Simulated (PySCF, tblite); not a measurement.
# C8H9N: protonation

Aim: compute the protonation of C8H9N (`c1ccc(N2CC2)cc1`).

Computed with tblite 0.8.0 and PySCF 2.14.0 and routines of our own; the level stands in each step. Atoms count from 0.

### Step 1. The starting structure

18 atoms, charge 0, multiplicity 1; geometry from: start built from the parent or by distance geometry.

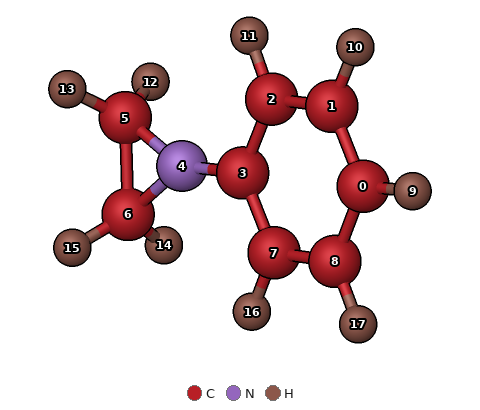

The starting geometry (carbon red, nitrogen purple, hydrogen brown).

### Step 2. Optimising the geometry with GFN2-xTB

What the job is given:

```
{"job": {"kind": "relax", "xc": "GFN2-xTB", "basis": "xTB"}, "charge": 0, "multiplicity": 1}
C     -2.784900    -0.094100     0.168900
C     -2.108700     0.956200     0.769000
C     -0.701700     1.002600     0.724500
C     -0.064100     0.041300     0.006800
N      1.359300     0.081900    -0.037900
C      2.625700     0.701800     0.241500
C      2.570100    -0.563700    -0.584600
C     -0.740100    -1.008000    -0.591800
C     -2.121900    -1.095200    -0.533100
H     -3.903800    -0.139300     0.236100
H     -2.633200     1.729600     1.339900
H     -0.209200     1.828300     1.216700
H      3.100200     0.603000     1.248600
H      2.848200     1.651100    -0.305300
H      2.803100    -1.527400    -0.134500
H      2.811800    -0.455600    -1.622200
H     -0.224400    -1.789700    -1.143800
H     -2.644000    -1.910300    -1.022200
```

Run with:

```sh
$ OMP_NUM_THREADS=1 python redox_run.py task.json out
```

The driver reads the jobs from task.json and runs them one after another.

The log of the run:

```text
step      E/eV     max force
  0    -668.78757    3.865
  1    -669.04724    1.278
  2    -669.11154    0.529
  3    -669.15084    0.420
  4    -669.17487    0.391
  5    -669.19304    0.353
  6    -669.20368    0.279
  7    -669.21453    0.276
  8    -669.22335    0.278
  9    -669.22970    0.204
 10    -669.23330    0.112
 11    -669.23500    0.153
 12    -669.23583    0.082
 13    -669.23641    0.067
 14    -669.23689    0.046
 15    -669.23716    0.044
 16    -669.23735    0.044
 17    -669.23754    0.042
 18    -669.23780    0.047
 19    -669.23808    0.046
 20    -669.23834    0.050
 21    -669.23858    0.066
 22    -669.23892    0.084
 23    -669.23960    0.110
 24    -669.24145    0.172
 25    -669.24079    0.446
 26    -669.24698    0.226
 27    -669.25250    0.239
 28    -669.22858    0.321
 29    -669.23626    0.103
 30    -669.23683    0.059
 31    -669.23643    0.082
 32    -669.23653    0.065
 33    -669.23581    0.159
 34    -669.18584    0.872
 35    -669.23582    0.173
 36    -669.23597    0.145
 37    -669.23789    0.090
 38    -669.23448    0.299
 39    -669.24395    0.291
 40    -669.23378    0.289
 41    -669.14454    1.106
 42    -669.23434    0.282
 43    -669.23460    0.249
 44    -669.23484    0.205
 45    -669.23498    0.157
 46    -669.23469    0.240
 47    -669.23297    0.409
 48    -669.23476    0.222
 49    -669.23492    0.182
 50    -669.23455    0.269
 51    -669.23061    0.483
 52    -669.23458    0.260
 53    -669.23460    0.236
 54    -669.24114    0.419
 55    -669.15883    1.330
 56    -669.24031    0.424
 57    -669.23945    0.423
 58    -669.29011    0.662
 59    -669.26219    0.959
 60    -669.30780    0.595
 61    -669.31373    0.548
 62    -669.32534    0.365
 63    -669.32997    0.308
 64    -669.33754    0.306
 65    -669.34088    0.323
 66    -669.34631    0.329
 67    -669.35111    0.351
 68    -669.35656    0.396
 69    -669.36048    0.429
 70    -669.36381    0.434
 71    -669.36730    0.473
 72    -669.37127    0.516
 73    -669.37450    0.614
 74    -669.37715    0.630
 75    -669.37955    0.642
 76    -669.38231    0.622
 77    -669.38530    0.603
 78    -669.38914    0.591
 79    -669.39320    0.584
 80    -669.39791    0.580
 81    -669.40225    0.566
 82    -669.40526    0.536
 83    -669.40695    0.521
 84    -669.40760    0.488
 85    -669.40787    0.510
 86    -669.40814    0.502
 87    -669.40850    0.503
 88    -669.40861    0.518
 89    -669.40865    0.525
 90    -669.40866    0.529
 91    -669.40865    0.526
 92    -669.40867    0.532
 93    -669.40868    0.536
 94    -669.40874    0.543
 95    -669.40884    0.548
 96    -669.40905    0.548
 97    -669.40939    0.539
 98    -669.40983    0.518
 99    -669.41031    0.497
100    -669.41082    0.485
101    -669.41141    0.492
102    -669.41215    0.515
103    -669.41298    0.563
104    -669.41375    0.598
105    -669.41439    0.627
106    -669.41477    0.620
107    -669.41482    0.629
108    -669.41475    0.621
109    -669.41504    0.622
110    -669.41528    0.615
111    -669.41606    0.559
112    -669.41715    0.474
113    -669.41871    0.344
114    -669.42020    0.257
115    -669.42154    0.234
116    -669.42295    0.264
117    -669.42504    0.328
118    -669.42846    0.417
119    -669.43394    0.498
120    -669.44182    0.508
121    -669.45124    0.397
122    -669.46032    0.301
123    -669.46866    0.212
124    -669.47581    0.218
125    -669.47995    0.161
126    -669.48170    0.086
127    -669.48253    0.092
128    -669.48315    0.104
129    -669.48382    0.090
130    -669.48432    0.059
131    -669.48462    0.051
132    -669.48491    0.062
133    -669.48526    0.063
134    -669.48563    0.044
135    -669.48544    0.141
136    -669.48607    0.060
137    -669.48628    0.036
138    -669.48655    0.027
139    -669.48671    0.049
140    -669.48680    0.036
141    -669.48687    0.027
142    -669.48694    0.018
143    -669.48700    0.019
144    -669.48708    0.022
145    -669.48718    0.032
146    -669.48732    0.031
147    -669.48745    0.023
148    -669.48757    0.025
149    -669.48767    0.034
150    -669.48781    0.047
151    -669.48803    0.056
152    -669.48826    0.044
153    -669.48843    0.026
154    -669.48853    0.024
155    -669.48861    0.017
156    -669.48868    0.022
157    -669.48874    0.016
158    -669.48878    0.015
159    -669.48881    0.010
```

Step by step: (not every step is listed) (the energy doesn't fall at every step)

| step | energy from step 0 (eV) | largest force (eV/Å) |
| --- | --- | --- |
| 0 | 0.0000 | 3.8648 |
| 1 | -0.2597 | 1.2779 |
| 2 | -0.3240 | 0.5292 |
| 3 | -0.3633 | 0.4199 |
| 4 | -0.3873 | 0.3914 |
| 5 | -0.4055 | 0.3528 |
| 6 | -0.4161 | 0.2794 |
| 7 | -0.4270 | 0.2765 |
| 8 | -0.4358 | 0.2780 |
| 22 | -0.4514 | 0.0838 |
| 36 | -0.4484 | 0.1448 |
| 50 | -0.4470 | 0.2686 |
| 64 | -0.5500 | 0.3063 |
| 78 | -0.6016 | 0.5908 |
| 92 | -0.6211 | 0.5323 |
| 106 | -0.6272 | 0.6200 |
| 120 | -0.6543 | 0.5082 |
| 134 | -0.6981 | 0.0441 |
| 148 | -0.7000 | 0.0252 |
| 154 | -0.7010 | 0.0242 |
| 155 | -0.7010 | 0.0173 |
| 156 | -0.7011 | 0.0217 |
| 157 | -0.7012 | 0.0158 |
| 158 | -0.7012 | 0.0149 |
| 159 | -0.7012 | 0.0099 |

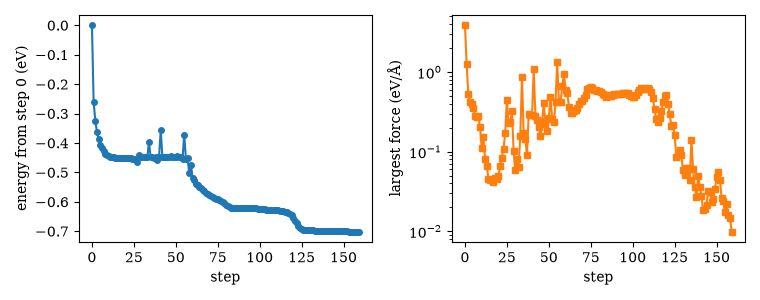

Energy and force, step by step.

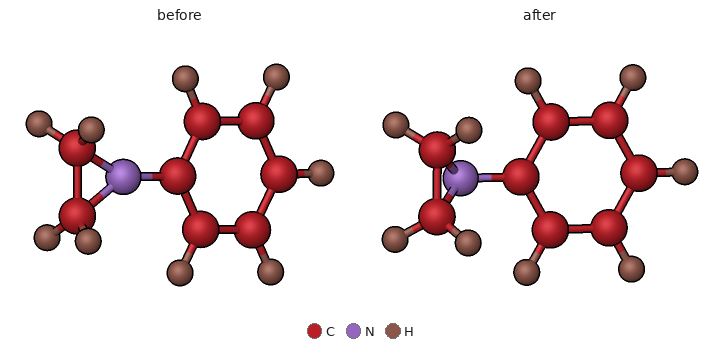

Before and after, at one scale.

Close pairs (by a distance rule), those that changed most:

| bond | before (Å) | after (Å) | change (Å) |
| --- | --- | --- | --- |
| N4–C6 | 1.477 | 1.433 | -0.044 |
| C0–H9 | 1.122 | 1.080 | -0.042 |
| C3–N4 | 1.425 | 1.388 | -0.036 |
| C5–H12 | 1.118 | 1.082 | -0.036 |
| C2–C3 | 1.359 | 1.394 | +0.035 |
| C5–H13 | 1.118 | 1.085 | -0.033 |
| C5–C6 | 1.512 | 1.483 | -0.029 |
| C1–C2 | 1.408 | 1.381 | -0.027 |

The end geometry stands in the next job.

### Step 3. Vibrational analysis with GFN2-xTB

What the job is given:

```
{"job": {"kind": "ir", "xc": "GFN2-xTB", "basis": "xTB"}, "charge": 0, "multiplicity": 1}
C     -2.672434     0.168332    -0.113067
C     -1.951480     1.088720     0.629713
C     -0.592435     0.926742     0.816239
C      0.064658    -0.168083     0.256875
N      1.410606    -0.384920     0.518558
C      2.439212     0.591763     0.315088
C      2.394005    -0.654318    -0.488158
C     -0.665017    -1.094753    -0.486292
C     -2.023684    -0.923180    -0.666819
H     -3.734233     0.300503    -0.258053
H     -2.451335     1.942328     1.064370
H     -0.028064     1.640671     1.398716
H      3.160994     0.684160     1.115943
H      2.179458     1.527292    -0.169953
H      3.084380    -1.457343    -0.265999
H      2.103718    -0.583268    -1.531478
H     -0.155005    -1.947032    -0.912203
H     -2.580864    -1.644978    -1.246794
```

The log of the run:

```text
mode    cm-1     km/mol
  1      87.2      0.79
  2     125.3      3.95
  3     177.1      0.00
  4     278.0      5.77
  5     376.0      0.01
  6     442.2      5.11
  7     477.4      0.17
  8     513.5      4.10
  9     589.3      0.00
 10     659.9      0.37
 11     735.0     10.15
 12     761.7     40.32
 13     818.7      8.73
 14     868.6      0.03
 15     881.9      1.18
 16     922.6      0.02
 17     926.3      0.01
 18     964.9      2.95
 19     975.4      0.28
 20    1015.8      6.83
 21    1026.5      0.04
 22    1078.0      0.03
 23    1079.2      0.06
 24    1087.6      0.07
 25    1115.1     19.36
 26    1119.4      0.42
 27    1130.6      0.01
 28    1181.6      0.01
 29    1189.4     17.47
 30    1237.0     80.63
 31    1282.0      0.01
 32    1327.8      4.57
 33    1394.4     37.81
 34    1438.1      0.01
 35    1442.3      1.76
 36    1476.6     20.69
 37    1509.6    133.97
 38    1582.6      1.60
 39    1604.3     92.10
 40    3017.6     13.09
 41    3024.0     55.56
 42    3059.4     18.05
 43    3066.0     56.33
 44    3069.7      7.78
 45    3071.4      3.30
 46    3080.4     39.39
 47    3083.4    115.97
 48    3092.7     43.24
ZPE 385.576  H(298)-E 407.928  G(298)-E 301.628 kJ/mol  S 356.53 J/(mol K)
```

The strongest bands and the atoms that carry them (share of the mass-weighted mode):

| cm⁻¹ | km/mol | atoms |
| --- | --- | --- |
| 762 | 40.3 | H9 22 %, C3 15 %, H10 12 %, H17 12 % |
| 1237 | 80.6 | C3 24 %, C5 15 %, C6 15 % |
| 1510 | 134.0 | N4 22 %, C3 15 %, C6 14 %, C5 14 % |
| 1604 | 92.1 | C7 21 %, C2 21 %, C1 21 %, C8 20 % |
| 3024 | 55.6 | H15 50 %, H13 41 % |
| 3066 | 56.3 | H14 45 %, H12 44 % |
| 3083 | 116.0 | H11 40 %, H10 18 %, H16 16 %, H17 16 % |
| 3093 | 43.2 | H9 50 %, H10 18 %, H17 13 % |

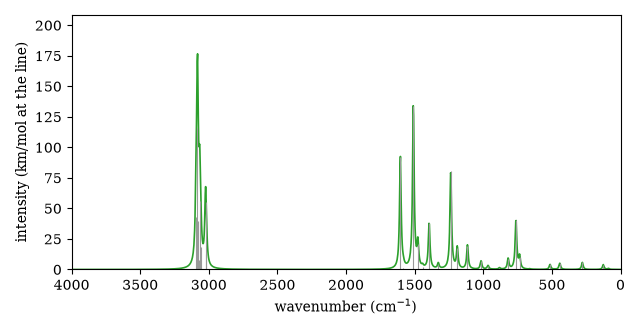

The infrared spectrum from these modes, unscaled. Lines are broadened to a width of 14 cm⁻¹ (Lorentzian).

### Step 4. Geometry optimisation at PBE0-D3(BJ)/def2-SVP

The job, as its differences from that of step 3:

```diff
@@ -1,2 +1,2 @@
-{"job": {"kind": "ir", "xc": "GFN2-xTB", "basis": "xTB"}, "charge": 0, "multiplicity": 1}
+{"job": {"xc": "PBE0", "basis": "def2-SVP", "d3": "d3bj", "grid": 1, "kind": "geom"}, "charge": 0, "multiplicity": 1}
 C     -2.672434     0.168332    -0.113067
```

The log of the run:

```text
step   0  E = -364.29876100  max force = 0.008860
step   1  E = -364.30057874  max force = 0.001919
step   2  E = -364.30060660  max force = 0.000162
step   3  E = -364.30060877  max force = 0.000143
optimisation converged
```

Run time: 33 s. Hardware: 1 thread of Intel Xeon 6975P-C, shared host; peak memory 0.72 GiB.

Relaxation path:

| step | energy from step 0 (eV) | largest force component (eV/Å) |
| --- | --- | --- |
| 0 | 0.0000 | 0.4556 |
| 1 | -0.0495 | 0.0987 |
| 2 | -0.0502 | 0.0083 |
| 3 | -0.0503 | 0.0074 |

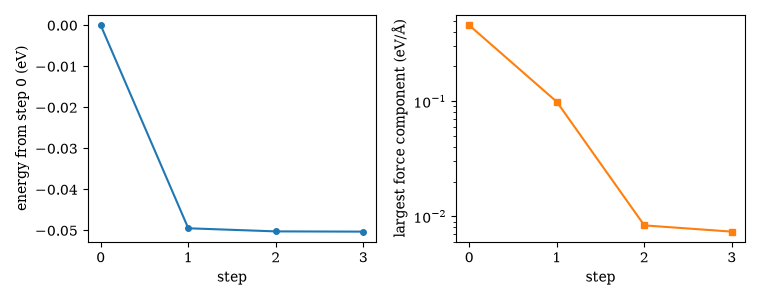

Energy and largest force along the relaxation.

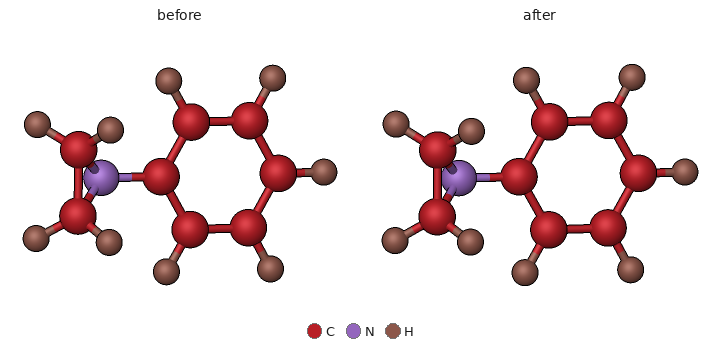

The geometry before (left) and after (right).

Close pairs (by a distance rule), those that changed most:

| bond | before (Å) | after (Å) | change (Å) |
| --- | --- | --- | --- |
| C6–H14 | 1.082 | 1.095 | +0.013 |
| C5–H12 | 1.082 | 1.095 | +0.013 |
| C6–H15 | 1.085 | 1.098 | +0.012 |
| C1–H10 | 1.080 | 1.093 | +0.012 |
| C5–H13 | 1.085 | 1.098 | +0.012 |
| C8–H17 | 1.081 | 1.093 | +0.012 |
| C0–H9 | 1.080 | 1.092 | +0.012 |
| C2–H11 | 1.081 | 1.092 | +0.012 |

The final coordinates are the input of the step that follows.

| at the end point | value |
| --- | --- |
| point group (found at 0.08 Å tolerance) | Cs |
| rotational constants (GHz, main isotopes) | 4.261, 1.193, 0.969 |
| dipole moment (D) | 1.45 |

### Step 5. Single point (C8H9N): wB97X-D3(BJ)/def2-TZVP

Geometry: PBE0-D3(BJ)/def2-SVP.

What the job is given:

```
{"job": {"kind": "sp", "xc": "wB97X", "basis": "def2-TZVP", "d3": "d3bj", "grid": 2}, "charge": 0, "multiplicity": 1}
C     -2.673830     0.194808    -0.136663
C     -1.943088     1.106276     0.625566
C     -0.580603     0.920182     0.840023
C      0.075632    -0.190839     0.291082
N      1.427701    -0.414033     0.553636
C      2.436722     0.580381     0.324429
C      2.386686    -0.671499    -0.482381
C     -0.659969    -1.105375    -0.476258
C     -2.022097    -0.909953    -0.684647
H     -3.742540     0.344777    -0.303220
H     -2.439755     1.977594     1.059879
H     -0.011494     1.632209     1.442200
H      3.186013     0.707108     1.113075
H      2.133447     1.506757    -0.180410
H      3.098610    -1.483136    -0.298342
H      2.050733    -0.576172    -1.523104
H     -0.152943    -1.974774    -0.901188
H     -2.581081    -1.632018    -1.285180
```

The log of the run:

```text
coarse grid: 15336 points
cycle   1  E = -365.2712092880  dE =  2.121e+00  |g| = 3.384e-01  |ddm| = 3.553e+00
cycle   2  E = -365.2988373923  dE = -2.763e-02  |g| = 1.846e-01  |ddm| = 6.062e-01
cycle   3  E = -365.3059815968  dE = -7.144e-03  |g| = 5.703e-02  |ddm| = 1.891e-01
cycle   4  E = -365.3068200241  dE = -8.384e-04  |g| = 1.639e-02  |ddm| = 1.109e-01
cycle   5  E = -365.3068852566  dE = -6.523e-05  |g| = 5.927e-03  |ddm| = 4.518e-02
cycle   6  E = -365.3068950175  dE = -9.761e-06  |g| = 1.290e-03  |ddm| = 1.679e-02
final grid: 149008 points
cycle   7  E = -365.2773957945  dE = -6.373e-05  |g| = 2.983e-03  |ddm| = 6.475e-02
cycle   8  E = -365.2773972370  dE = -1.442e-06  |g| = 2.040e-03  |ddm| = 7.990e-03
cycle   9  E = -365.2773981107  dE = -8.737e-07  |g| = 4.881e-04  |ddm| = 3.641e-03
cycle  10  E = -365.2773981622  dE = -5.156e-08  |g| = 2.590e-04  |ddm| = 9.548e-04
cycle  11  E = -365.2773981780  dE = -1.580e-08  |g| = 3.158e-05  |ddm| = 3.865e-04
cycle  12  E = -365.2773981787  dE = -6.656e-10  |g| = 1.444e-05  |ddm| = 1.602e-04
converged SCF energy = -365.2773981787
```

Run time: 31 s. Hardware: 1 thread of Intel Xeon 6975P-C, shared host; peak memory 1.5 GiB.

Orbitals, density, ELF and potential are computed afterwards from the orbital file.

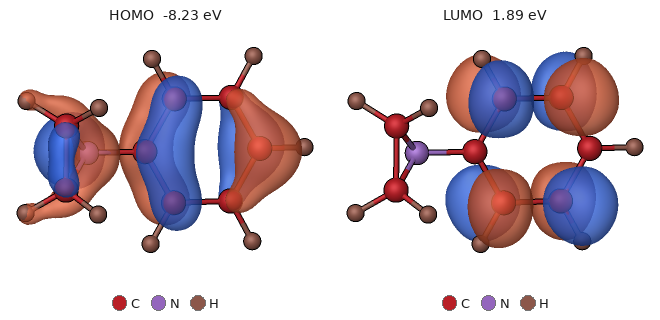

Frontier orbitals at wB97X/def2-TZVP; each surface holds 70 % of the orbital's density, blue and red mark the sign.

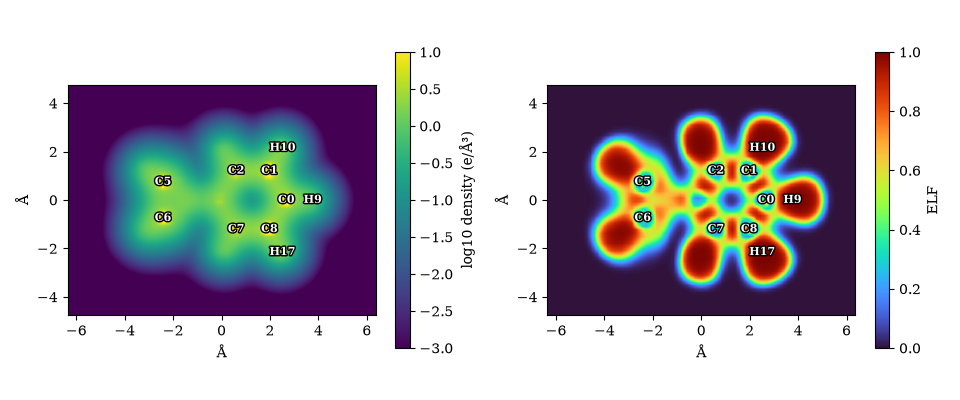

Density (left) and ELF (right) in a plane through or near 10 of the atoms.

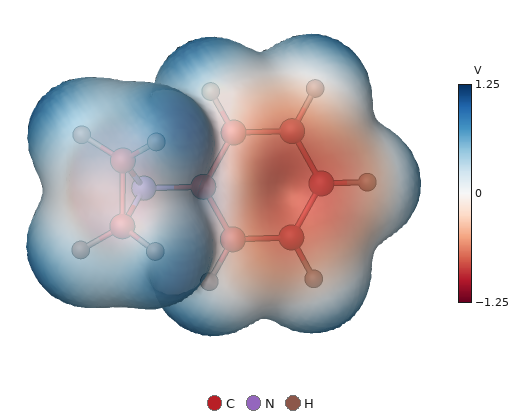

Electrostatic potential on the surface of density 0.002 e/bohr³; red is low, blue high. It runs from -1.25 V near N4 to 0.87 V near H14.

### Step 6. Relaxing the molecule with GFN2-xTB

This step treats C₈H₁₀N+, `C1=CC(=[N+]2CC2)C=CC1`.

What the job is given:

```
{"job": {"kind": "relax", "xc": "GFN2-xTB", "basis": "xTB"}, "charge": 1, "multiplicity": 1}
C     -2.657600     0.188700    -0.141900
C     -1.953800     1.114900     0.602600
C     -0.563200     0.912600     0.843200
C      0.073100    -0.176200     0.270500
N      1.424500    -0.417900     0.565000
C      2.425700     0.578700     0.315700
C      2.387100    -0.665700    -0.493400
C     -0.648500    -1.096400    -0.471200
C     -2.013100    -0.916800    -0.685900
H     -3.751900     0.342100    -0.297900
H     -2.446700     1.973600     1.053000
H     -0.019900     1.625500     1.442100
H      3.174800     0.709500     1.129700
H      2.140900     1.504800    -0.189300
H      3.091100    -1.466200    -0.297800
H      2.044400    -0.574300    -1.502100
H     -0.151700    -1.968600    -0.898200
H     -2.584600    -1.643400    -1.288700
H     -2.430600     0.796900    -0.969600
```

The log of the run:

```text
step      E/eV     max force
  0    -670.12284    5.120
  1    -670.70570    2.365
  2    -670.91093    1.609
  3    -671.16389    1.176
  4    -671.25091    1.094
  5    -671.33222    0.684
  6    -671.39084    0.601
  7    -671.43494    0.568
  8    -671.48613    0.493
  9    -671.52304    0.437
 10    -671.55226    0.401
 11    -671.57969    0.364
 12    -671.60549    0.451
 13    -671.62472    0.458
 14    -671.63865    0.303
 15    -671.64941    0.222
 16    -671.65802    0.192
 17    -671.66571    0.302
 18    -671.67203    0.307
 19    -671.67741    0.220
 20    -671.68224    0.163
 21    -671.68605    0.163
 22    -671.68916    0.166
 23    -671.69253    0.191
 24    -671.69668    0.181
 25    -671.70095    0.153
 26    -671.70465    0.145
 27    -671.70800    0.126
 28    -671.71237    0.174
 29    -671.71922    0.207
 30    -671.72841    0.227
 31    -671.73773    0.258
 32    -671.74829    0.265
 33    -671.76252    0.283
 34    -671.77628    0.288
 35    -671.77251    0.660
 36    -671.79280    0.175
 37    -671.79754    0.124
 38    -671.80425    0.188
 39    -671.80732    0.200
 40    -671.81232    0.178
 41    -671.81582    0.122
 42    -671.81855    0.085
 43    -671.81976    0.080
 44    -671.82042    0.072
 45    -671.82104    0.067
 46    -671.82185    0.055
 47    -671.82275    0.055
 48    -671.82349    0.072
 49    -671.82429    0.090
 50    -671.82512    0.092
 51    -671.82619    0.075
 52    -671.82743    0.083
 53    -671.82877    0.082
 54    -671.82999    0.088
 55    -671.83113    0.074
 56    -671.83205    0.072
 57    -671.83283    0.058
 58    -671.83324    0.049
 59    -671.83355    0.044
 60    -671.83386    0.030
 61    -671.83409    0.028
 62    -671.83424    0.026
 63    -671.83435    0.021
 64    -671.83443    0.017
 65    -671.83450    0.020
 66    -671.83455    0.025
 67    -671.83462    0.024
 68    -671.83469    0.019
 69    -671.83475    0.019
 70    -671.83481    0.022
 71    -671.83487    0.028
 72    -671.83493    0.020
 73    -671.83498    0.012
 74    -671.83500    0.007
```

Along the way: (not every step is listed)

| step | energy from step 0 (eV) | largest force (eV/Å) |
| --- | --- | --- |
| 0 | 0.0000 | 5.1195 |
| 1 | -0.5829 | 2.3653 |
| 2 | -0.7881 | 1.6089 |
| 3 | -1.0411 | 1.1763 |
| 4 | -1.1281 | 1.0939 |
| 5 | -1.2094 | 0.6836 |
| 6 | -1.2680 | 0.6008 |
| 7 | -1.3121 | 0.5685 |
| 8 | -1.3633 | 0.4929 |
| 14 | -1.5158 | 0.3027 |
| 20 | -1.5594 | 0.1626 |
| 26 | -1.5818 | 0.1450 |
| 32 | -1.6255 | 0.2649 |
| 38 | -1.6814 | 0.1877 |
| 44 | -1.6976 | 0.0716 |
| 50 | -1.7023 | 0.0918 |
| 56 | -1.7092 | 0.0716 |
| 62 | -1.7114 | 0.0262 |
| 68 | -1.7119 | 0.0188 |
| 69 | -1.7119 | 0.0188 |
| 70 | -1.7120 | 0.0216 |
| 71 | -1.7120 | 0.0277 |
| 72 | -1.7121 | 0.0205 |
| 73 | -1.7121 | 0.0115 |
| 74 | -1.7122 | 0.0067 |

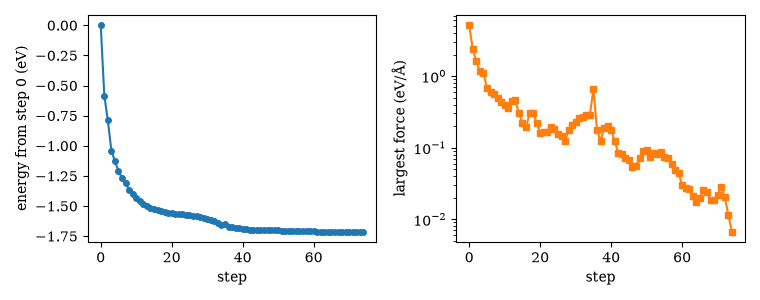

Energy and force, step by step.

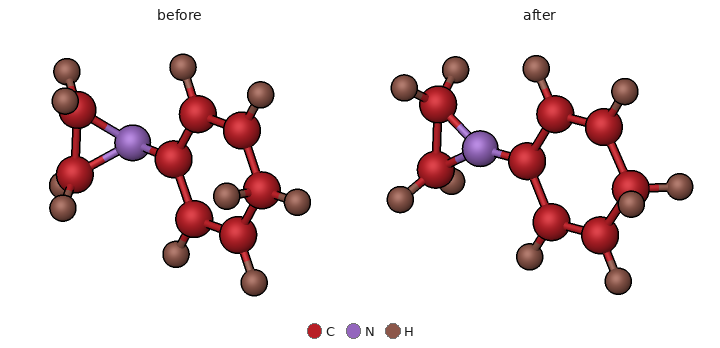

Before and after, at one scale.

Distances of close pairs at the start and the end, largest changes first:

| bond | before (Å) | after (Å) | change (Å) |
| --- | --- | --- | --- |
| C3–N4 | 1.404 | 1.295 | -0.109 |
| C0–C1 | 1.381 | 1.475 | +0.094 |
| C0–C8 | 1.390 | 1.475 | +0.085 |
| C1–C2 | 1.426 | 1.343 | -0.083 |
| C3–C7 | 1.385 | 1.436 | +0.051 |
| C2–C3 | 1.385 | 1.436 | +0.051 |
| C7–C8 | 1.393 | 1.343 | -0.050 |
| C0–H18 | 1.052 | 1.099 | +0.047 |

The end geometry stands in the next job.

(Part 1 of 4 ends here.)
